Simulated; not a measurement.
# Layer-resolved density of states of C/Nb(110)

The density of states of C/Nb(110), projected onto the atoms of each layer (PBE, 6 × 6 k-points in the plane). Symbols along the top name the layers, the dashed line is the Fermi level. The brightest or darkest 1 % of values share one colour.

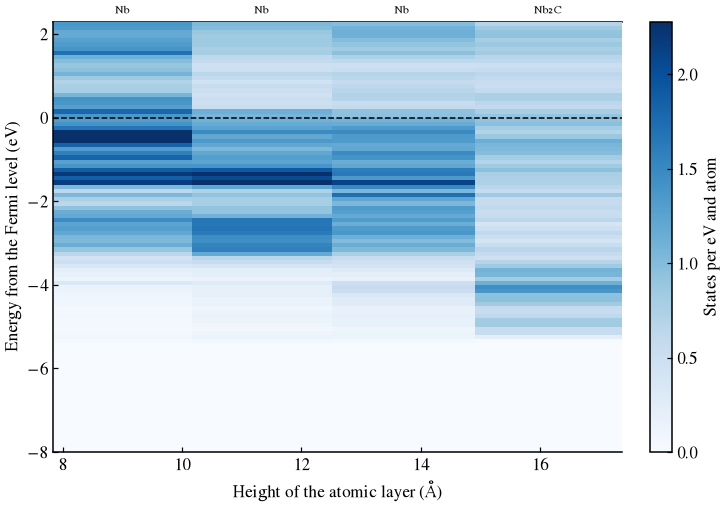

Within 1 eV of the Fermi level the Nb layer at 9.0 Å has the most states, 1.50 per eV and atom, and the Nb₂C layer at 16.1 Å the fewest, 0.80. There is one C atom to 15.4 Å² of surface. C sits on the upper face alone, in hollows; whether it would rather sit elsewhere isn't told here. The lower face is bare. Only some of the empty bands were computed, so the map stops below the last of them and may lack states near its top.

Cost of the run (relaxation of atoms and DOS, PBE, Nb8C, 18 atoms, k-mesh 6×6×1, cutoff 420 eV): 17 min of wall time on 4 threads of Arm Neoverse V1, shared host.
